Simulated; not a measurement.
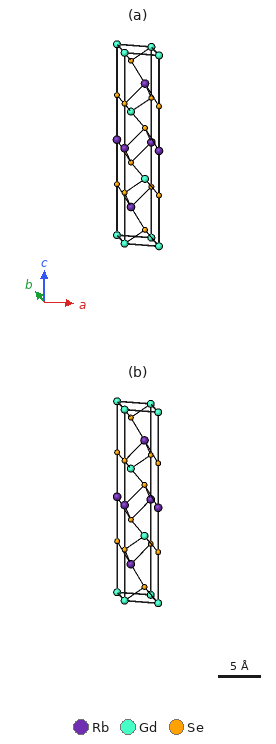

The structure of crystalline RbGdSe₂ (built on the NaFeO2 type) before (top) and after (bottom) a relaxation, at one scale.

The picture is a ball-and-stick view of the conventional cell (3 times the calculation's cell), seen slightly off an axis. Lengths and directions refer to the drawn axes.

Level of theory: DFT PBEsol, scalar-relativistic, plane waves, PAW.

Input file:
```yaml
crystal:
  lattice:
    - [2.1590972792, 1.2465553954, 7.8383470304]
    - [-2.1590972792, 1.2465553954, 7.8383470304]
    - [0.0, -2.4931107907, 7.8383470304]
  atoms:
    - { symbol: Rb, position: [0.5, 0.5, 0.5] }
    - { symbol: Gd, position: [0.0, 0.0, 0.0], spin: 7.0 }
    - { symbol: Se, position: [0.2667, 0.2667, 0.2667] }
    - { symbol: Se, position: [0.7333, 0.7333, 0.7333] }
basis:
  ecutwfc: 420
  ecutrho_ratio: 4
kpoints:
  mp_grid: { grid: [10, 10, 10] }
hamiltonian:
  xc: pbesol
scf:
  occupations: { method: gaussian, width: 0.05 }
output:
  forces: true
  stress: true
  eigenvalues: true
  populations: true
magnetization:
  spin_polarized: true
relax:
  f_tol: 0.01
  max_steps: 60
  cell: { stress_tol: 0.04 }
```

Command:
```bash
dft run input.yaml --threads 4 --pin off --max-ram 8192MiB --backend cpu --events-out ev --progress --plain --runs-dir out
```

Describe what moved and what it gained.

Answer. Over 3 accepted moves (4 points after the start) the energy falls by 12.7 meV per atom. The largest force component goes from 0.29 to 0.00038 eV/Å. Pressure: −2.10 GPa at the start and 0.00 GPa at the end. The SCF was repeated once at an unchanged geometry on a basis and grid sized afresh for the cell, which shifted the energy by 0.1 meV per atom at most. The largest moves relative to the cell, 0.015 Å, are those of Se3 and Se4. Se3 goes along +c. Rb and Gd stay in place. The volume changes by −4.6 %, with a = b 4.318 → 4.217 Å (−2.3 %), c 23.515 → 23.535 Å (+0.1 %). Some distances before and after: Gd2–Se3 2.945 → 2.888 Å, Rb1–Se3 3.428 → 3.397 Å. The space group stays R-3m (No. 166). The run took 120 s on 4 threads of Arm Neoverse V1, on a shared host, peak memory 1.1 GiB.
